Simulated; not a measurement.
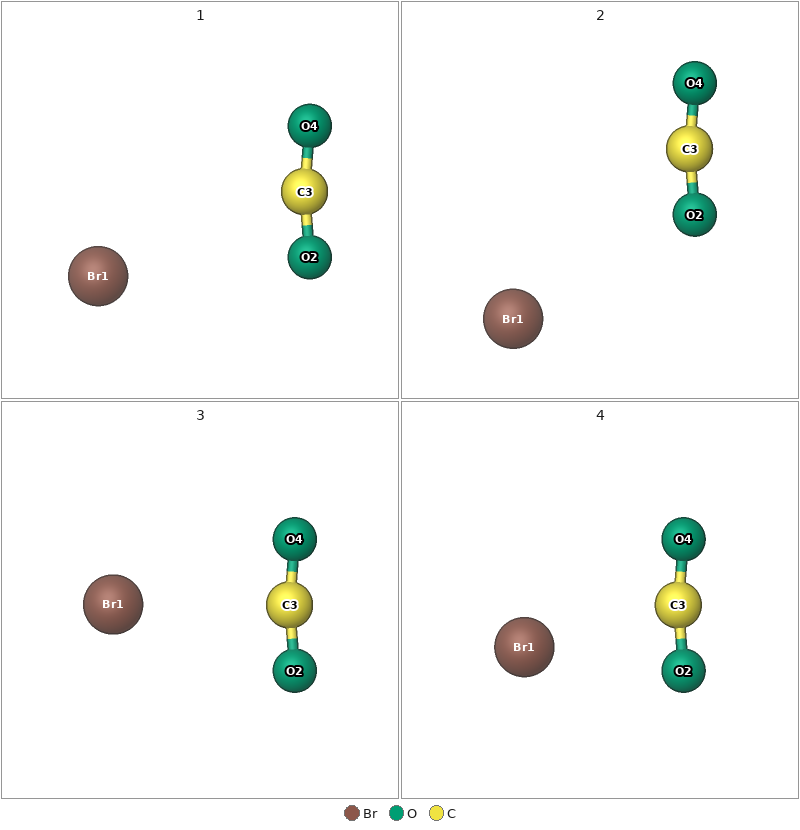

The pair Br···CO₂, charge −1. 
- The first coordinate is: separation of C3 and Br1 along their line in the relaxed pair; the second: sideways slip of Br1.
- Nothing is relaxed (both partners rigid).
- The grid has 9 × 9 points; 62 points were computed and 19 follow by symmetry.
- Points are written as (first, second).
- Energies are in eV, from the lowest grid point.
- Theory: RKS PBE0-D4/def2-TZVPD.

The numbered pictures are structures from this grid.

Which is the most stable, and how do the others follow?

3, at (3.117 Å, 0.00 Å): 0.000 eV; 1, at (3.647 Å, −1.50 Å): 0.162 eV; 4, at (2.720 Å, −0.75 Å): 0.220 eV; 2, at (3.117 Å, −3.00 Å): 0.279 eV.

The map, with the structures marked:

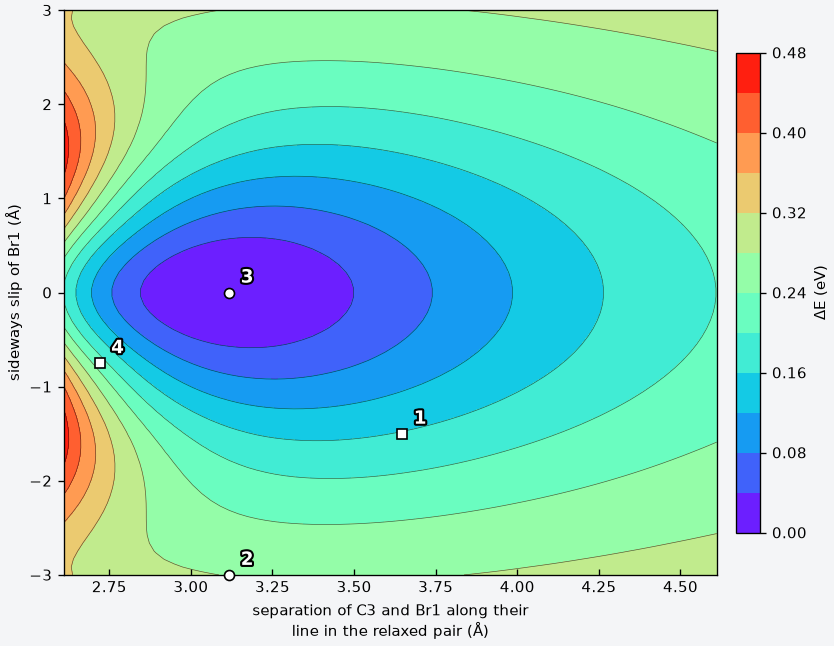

In the figure: filled contours. Between grid points the surface is interpolated.

The run behind this (4 atoms in its input) took 8.8 min on one thread of Arm Neoverse V1. The command was `dft run input.yaml --threads 1 --pin off --max-ram 2560MiB --backend cpu --events-out ev --progress --plain --runs-dir out`. The host was shared with other jobs. The program was a development build.
